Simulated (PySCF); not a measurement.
# C₂H₆BClFN: saddle-point search

The run: saddle-point search of C₂H₆BClFN, SMILES CN(C)B(F)Cl. Method and program: B3LYP-D3(BJ)/def2-SVP saddle search from the GFN2-xTB point and Hessian, gas phase (PySCF 2.14.0).

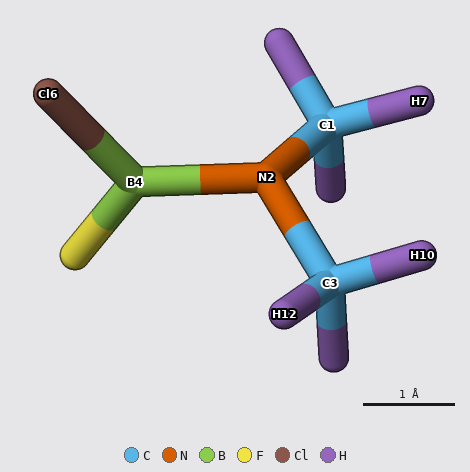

Fig. 1: The input geometry (stick view, seen at a tilt; atoms are numbered from 1 in the order of the input). Bond lengths as drawn: B–Cl 1.71 Å, B–F 1.33 Å, B–N 1.45 Å, C–H 1.09 to 1.10 Å and C–N 1.46 Å.

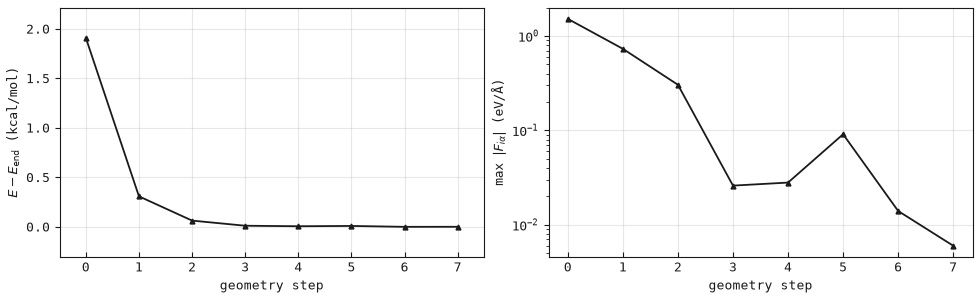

Fig. 2: Progress of the saddle-point search, step by step (steps are counted from 0).

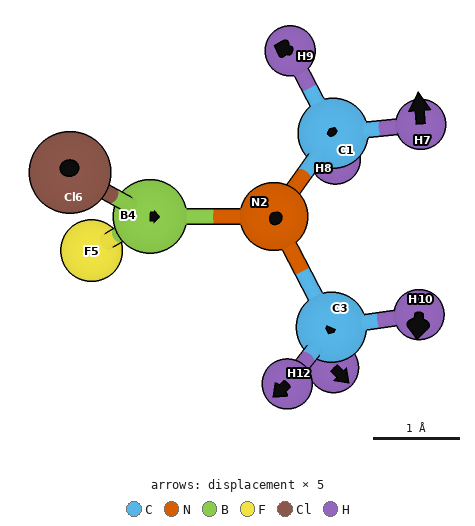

Fig. 3: The starting structure with the displacements as black arrows, magnified 5 times (ball-and-stick view, seen at a tilt). The two geometries are laid on each other by the best rigid fit. Over 7 geometry steps the energy falls by 1.91 kcal/mol. Largest force component: 1.5 eV/Å at the start, 0.006 eV/Å at the end. The largest move after the best rigid fit is that of H7, 0.078 Å. Largest moves by element: H 0.078 Å, Cl 0.055 Å, N 0.030 Å, B 0.024 Å, C 0.018 Å, F 0.015 Å. Among the contacts that change: B4–Cl6 1.709 → 1.773 Å, C1–H7 1.091 → 1.104 Å, N2–B4 1.446 → 1.433 Å, C1–H8 1.098 → 1.111 Å. Among the angles that change: C1–N2–C3 112.4° → 114.9°. (Atoms are counted from 1 in the order of the input.)

The input and output of the run follow.

Input file:
```
{"job": {"xc": "B3LYP", "basis": "def2-SVP", "kind": "refine"}, "charge": 0, "multiplicity": 1}
C     -0.516366    -1.333077    -0.722273
N      0.206011    -0.140223    -0.302689
C      0.160750     0.916582    -1.303635
B      1.448848    -0.329590     0.412092
F      2.537732    -0.811058    -0.182763
Cl     1.605885     0.051725     2.070573
H     -1.548182    -1.053682    -0.939232
H     -0.077439    -1.794620    -1.616672
H     -0.511044    -2.059623     0.087306
H     -0.884016     1.152961    -1.509464
H      0.650791     0.624899    -2.241937
H      0.651960     1.804300    -0.911226
```

The first line tells a small driver script what to run in PySCF; the rest is the geometry in Å.

Launch command:
```bash
OMP_NUM_THREADS=1 python <driver script> task.json out
```

Log:
```
step      E/eV     max force
  0    -19572.40020   1.5658
  1    -19572.46969   0.7589
  2    -19572.48033   0.3109
  3    -19572.48258   0.0268
  4    -19572.48280   0.0296
  5    -19572.48267   0.0943
  6    -19572.48306   0.0157
  7    -19572.48304   0.0078
```

Trajectory as extended XYZ (Å, eV, eV/Å), 8 frames, from step=0 to step=7:
```
12
Properties=species:S:1:pos:R:3:forces:R:3 step=0 energy=-19572.40020
C    -0.5164   -1.3331   -0.7223    0.5090   0.4980   0.2670
N     0.2060   -0.1402   -0.3027    0.0870  -0.0340  -0.0280
C     0.1608    0.9166   -1.3036    0.2060  -0.5060   0.5260
B     1.4488   -0.3296    0.4121   -0.5670  -0.1990  -1.4340
F     2.5377   -0.8111   -0.1828    0.1550  -0.0900  -0.1420
Cl    1.6059    0.0517    2.0706    0.1860   0.3360   1.5180
H    -1.5482   -1.0537   -0.9392   -0.4400  -0.0630  -0.1010
H    -0.0774   -1.7946   -1.6167    0.0490  -0.2510  -0.3390
H    -0.5110   -2.0596    0.0873   -0.1110  -0.4000   0.2700
H    -0.8840    1.1530   -1.5095   -0.3520   0.2310  -0.1770
H     0.6508    0.6249   -2.2419    0.1270   0.0080  -0.4060
H     0.6520    1.8043   -0.9112    0.1510   0.4710   0.0450
12
Properties=species:S:1:pos:R:3:forces:R:3 step=1 energy=-19572.46969
C    -0.5099   -1.3462   -0.7188   -0.1250  -0.1210  -0.0940
N     0.2164   -0.1498   -0.3344   -0.0720   0.0020  -0.0650
C     0.1735    0.9251   -1.3085   -0.0490   0.1120  -0.1520
B     1.4328   -0.3307    0.3894    0.1490   0.1390   0.7310
F     2.5459   -0.8064   -0.1581    0.0140  -0.0160  -0.0450
Cl    1.5888    0.0692    2.1455   -0.0780  -0.1320  -0.6080
H    -1.5767   -1.1057   -0.8958    0.1050  -0.0110   0.0340
H    -0.1199   -1.8228   -1.6468   -0.0120   0.0490   0.0830
H    -0.4761   -2.0984    0.0872    0.0120   0.0520  -0.0200
H    -0.8756    1.2228   -1.5027    0.0950  -0.0290   0.0380
H     0.6271    0.6546   -2.2889   -0.0230   0.0050   0.0910
H     0.6986    1.8170   -0.9278   -0.0160  -0.0500   0.0070
12
Properties=species:S:1:pos:R:3:forces:R:3 step=2 energy=-19572.48033
C    -0.5125   -1.3570   -0.7174   -0.0070   0.0650   0.0090
N     0.2121   -0.1511   -0.3466    0.0590   0.0000   0.0920
C     0.1794    0.9331   -1.3160   -0.0390  -0.0380   0.0350
B     1.4254   -0.3246    0.4041   -0.0350  -0.0550  -0.3040
F     2.5408   -0.7917   -0.1608   -0.0320   0.0320   0.0660
Cl    1.5638    0.0579    2.1231   -0.0160   0.0180   0.1070
H    -1.5837   -1.1317   -0.8741    0.0420   0.0130   0.0040
H    -0.1312   -1.8343   -1.6452    0.0100   0.0130   0.0110
H    -0.4538   -2.1013    0.0946   -0.0010   0.0380  -0.0330
H    -0.8630    1.2538   -1.4993    0.0340  -0.0290   0.0120
H     0.6253    0.6656   -2.2974    0.0060  -0.0160   0.0140
H     0.7224    1.8100   -0.9250   -0.0200  -0.0420  -0.0140
12
Properties=species:S:1:pos:R:3:forces:R:3 step=3 energy=-19572.48258
C    -0.5095   -1.3501   -0.7203    0.0040   0.0010   0.0070
N     0.2175   -0.1508   -0.3408   -0.0060  -0.0020  -0.0260
C     0.1751    0.9278   -1.3131    0.0100  -0.0030   0.0050
B     1.4310   -0.3272    0.4002    0.0050  -0.0050   0.0250
F     2.5468   -0.8040   -0.1498   -0.0150   0.0100  -0.0010
Cl    1.5617    0.0673    2.1252    0.0020  -0.0030  -0.0120
H    -1.5779   -1.1158   -0.8756    0.0080  -0.0010  -0.0040
H    -0.1284   -1.8193   -1.6522   -0.0020   0.0050   0.0100
H    -0.4548   -2.1010    0.0843   -0.0040   0.0090  -0.0080
H    -0.8696    1.2402   -1.4903    0.0070  -0.0050  -0.0040
H     0.6157    0.6534   -2.2953   -0.0020   0.0020   0.0120
H     0.7173    1.8082   -0.9321   -0.0060  -0.0090  -0.0030
12
Properties=species:S:1:pos:R:3:forces:R:3 step=4 energy=-19572.48280
C    -0.5105   -1.3491   -0.7198   -0.0030   0.0050  -0.0030
N     0.2143   -0.1502   -0.3365    0.0090   0.0030   0.0280
C     0.1750    0.9265   -1.3105   -0.0080  -0.0030   0.0000
B     1.4306   -0.3274    0.4013   -0.0070   0.0080  -0.0160
F     2.5421   -0.8025   -0.1582    0.0060  -0.0030   0.0080
Cl    1.5744    0.0680    2.1246   -0.0100  -0.0060  -0.0160
H    -1.5763   -1.1125   -0.8859   -0.0050  -0.0020  -0.0020
H    -0.1224   -1.8198   -1.6477    0.0040  -0.0050  -0.0030
H    -0.4650   -2.0991    0.0856    0.0000   0.0010   0.0060
H    -0.8699    1.2323   -1.4963    0.0010   0.0030  -0.0030
H     0.6233    0.6523   -2.2886    0.0080  -0.0010  -0.0050
H     0.7094    1.8103   -0.9279    0.0030   0.0010   0.0050
12
Properties=species:S:1:pos:R:3:forces:R:3 step=5 energy=-19572.48267
C    -0.5115   -1.3503   -0.7155   -0.0040  -0.0070   0.0050
N     0.2021   -0.1445   -0.3285   -0.0140   0.0020  -0.0560
C     0.1730    0.9313   -1.3055    0.0130   0.0050  -0.0050
B     1.4289   -0.3278    0.3886    0.0090  -0.0230   0.0910
F     2.5300   -0.8150   -0.1809   -0.0140   0.0070  -0.0140
Cl    1.5907    0.0662    2.1104    0.0130   0.0080  -0.0100
H    -1.5747   -1.1200   -0.9072    0.0170   0.0100   0.0050
H    -0.1024   -1.8345   -1.6275    0.0010   0.0080  -0.0030
H    -0.4811   -2.0882    0.1027   -0.0060   0.0070  -0.0160
H    -0.8695    1.2290   -1.5158    0.0020  -0.0100   0.0100
H     0.6483    0.6635   -2.2732   -0.0080  -0.0020   0.0050
H     0.6911    1.8188   -0.9074   -0.0110  -0.0040  -0.0120
12
Properties=species:S:1:pos:R:3:forces:R:3 step=6 energy=-19572.48306
C    -0.5114   -1.3481   -0.7170    0.0000   0.0000  -0.0020
N     0.2077   -0.1464   -0.3299    0.0000  -0.0030   0.0090
C     0.1739    0.9276   -1.3079    0.0000   0.0020   0.0000
B     1.4301   -0.3284    0.3970    0.0050   0.0050  -0.0140
F     2.5357   -0.8050   -0.1735   -0.0030  -0.0010   0.0070
Cl    1.5881    0.0623    2.1189   -0.0060  -0.0030   0.0020
H    -1.5743   -1.1119   -0.9010   -0.0020   0.0000  -0.0010
H    -0.1092   -1.8261   -1.6353    0.0000  -0.0010   0.0000
H    -0.4790   -2.0917    0.0950    0.0000   0.0000   0.0020
H    -0.8707    1.2242   -1.5088    0.0010   0.0010  -0.0020
H     0.6390    0.6557   -2.2790    0.0020  -0.0010  -0.0010
H     0.6951    1.8165   -0.9185    0.0030   0.0000   0.0010
12
Properties=species:S:1:pos:R:3:forces:R:3 step=7 energy=-19572.48304
C    -0.5107   -1.3487   -0.7177    0.0000   0.0010   0.0000
N     0.2091   -0.1470   -0.3319   -0.0010   0.0020  -0.0020
C     0.1739    0.9281   -1.3085    0.0010  -0.0020   0.0000
B     1.4301   -0.3279    0.3969   -0.0040  -0.0030   0.0060
F     2.5366   -0.8072   -0.1689    0.0020   0.0000   0.0000
Cl    1.5830    0.0645    2.1191   -0.0010   0.0010   0.0010
H    -1.5748   -1.1137   -0.8963   -0.0010   0.0010  -0.0010
H    -0.1122   -1.8252   -1.6383    0.0010  -0.0010  -0.0020
H    -0.4736   -2.0934    0.0932   -0.0010   0.0000   0.0000
H    -0.8704    1.2282   -1.5055   -0.0010   0.0000  -0.0010
H     0.6347    0.6559   -2.2816    0.0020  -0.0010  -0.0010
H     0.6994    1.8150   -0.9203    0.0010   0.0010   0.0000
```

Results in brief:

| quantity | value |
| --- | --- |
| outcome | converged |
| total energy | −719.275491 hartree |
| hardware | 1 CPU thread, shared host |
| wall time | 63 s |
| peak memory | 0.56 GiB |

Hardware: one thread of Intel Xeon Platinum 8488C. The machine was shared with other jobs.
